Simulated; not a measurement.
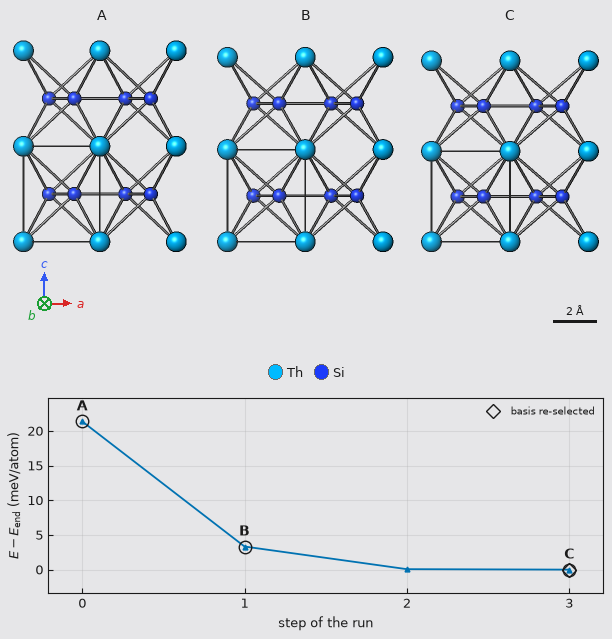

Frames of a relaxation of crystalline ThSi₂ (built on the AlB2 type) (coarse preliminary run), marked on the history of the run. Style: ball-and-stick. Shown: the cell of the calculation, repeated 2 × 1 × 2 with one cell outlined, along the b axis.

Theory: DFT PBEsol, scalar-relativistic, plane waves, PAW.

Input file:
```yaml
crystal:
  lattice:
    - [4.1553673319, 0.0, 0.0]
    - [-2.077683666, 3.5986536714, 0.0]
    - [0.0, 0.0, 4.4992741058]
  atoms:
    - { symbol: Th, position: [0.0, 0.0, 0.0] }
    - { symbol: Si, position: [0.3333333333, 0.6666666667, 0.5] }
    - { symbol: Si, position: [0.6666666667, 0.3333333333, 0.5] }
basis:
  ecutwfc: 420
  ecutrho_ratio: 4
kpoints:
  mp_grid: { grid: [6, 6, 4] }
hamiltonian:
  xc: pbesol
scf:
  occupations: { method: gaussian, width: 0.05 }
output:
  forces: true
  stress: true
  eigenvalues: true
relax:
  f_tol: 0.04
  max_steps: 40
  cell: { stress_tol: 0.4, fix: [volume] }
```

Run as
```bash
dft run input.yaml --threads 4 --pin off --max-ram 8192MiB --backend cpu --events-out ev --progress --plain --runs-dir out
```

Question: Describe the path.

Answer: Over 2 accepted moves (3 points after the start) the energy falls by 21.4 meV per atom. All forces vanish by symmetry, so only the cell relaxes. Pressure: −11.14 GPa at the start and −11.38 GPa at the end. At 1 point the geometry stayed and the basis and grid were re-selected for the new cell (energy shift of 0.1 meV per atom at most each time). No atom moves by more than 0.005 Å relative to the cell. The drawn cell changes at constant volume: a = b 4.155 → 4.269 Å (+2.7 %), c 4.499 → 4.263 Å (−5.2 %). Near-neighbour distances that change, for instance: Si2–Si3 2.399 → 2.465 Å, Th1–Si2 3.289 → 3.259 Å. The space group stays P6/mmm (No. 191). From step 0 to 1: energy −18.0 meV per atom. From step 1 to 3: energy −3.3 meV per atom.

| step | E − E(0), meV/atom | pressure, GPa | note |
| --- | --- | --- | --- |
| 0 | 0.00 | -11.14 |  |
| 1 | -18.03 | -11.47 |  |
| 2 | -21.30 | -11.38 |  |
| 3 | -21.36 | -11.38 | same geometry, new basis |

A run of the PBEsol fixed-volume relaxation behind this (3 atoms in its input) took 2.2 s on 4 threads of AMD EPYC 9B14 (Zen 4), with a peak memory of 0.44 GiB. The host was shared, and the program was a development build.
